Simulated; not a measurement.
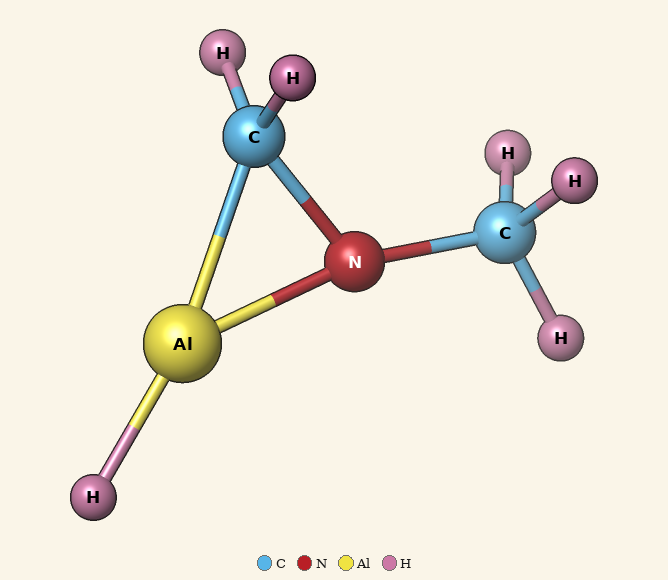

Atoms fade into the background with distance from the viewer. Computed geometry: PBE-D4/def2-SVP optimisation. No frequency run is at hand to confirm it as a minimum.

Q: List the symmetry elements and name the point group.

A: It has 1 mirror plane, so the point group is Cs. The group has 2 operations. The geometry is achiral, and symmetry allows a dipole moment.

Timing: the run behind this (10 atoms in its input) took 15 s of wall time on 2 threads of Arm Neoverse V2. The host was shared, and the program was a development build.
